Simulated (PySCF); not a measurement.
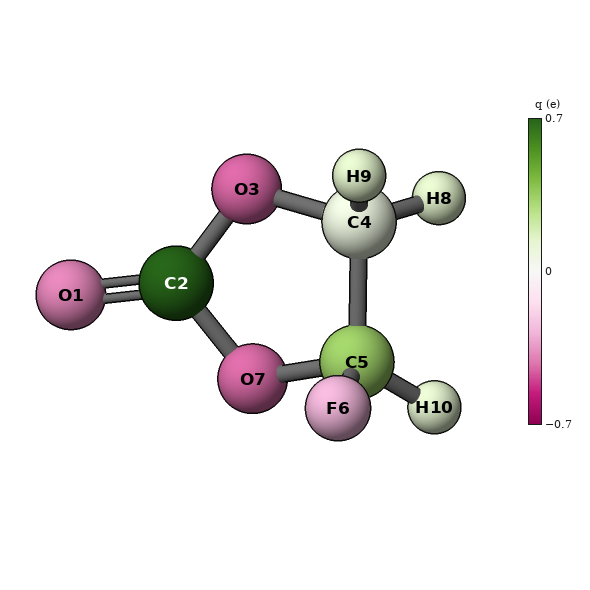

Atoms are coloured by their Mulliken charges. Geometry: a distorted geometry made from a computed GFN2-xTB structure, not a minimum. Properties computed with PBE0/pcSseg-1, gas phase (PySCF 2.14.0).

Which atom carries the highest charge (most positive or least negative)?

Answer. C2 (0.70 e).

And the lowest?

Answer. O3, O7 (−0.44 e).

Give the Mulliken charges atom by atom.

| atom | value (e) |
| --- | --- |
| O1 | −0.39 |
| C2 | 0.70 |
| O3 | −0.44 |
| C4 | 0.08 |
| C5 | 0.33 |
| F6 | −0.28 |
| O7 | −0.44 |
| H8 | 0.14 |
| H9 | 0.15 |
| H10 | 0.13 |

Mulliken values depend strongly on the basis set and can even reverse the polarity of a bond.

The PBE0/pcSseg-1 NMR shielding run behind this (10 atoms in its input) took 11 s (wall time) on one thread (processor not recorded).
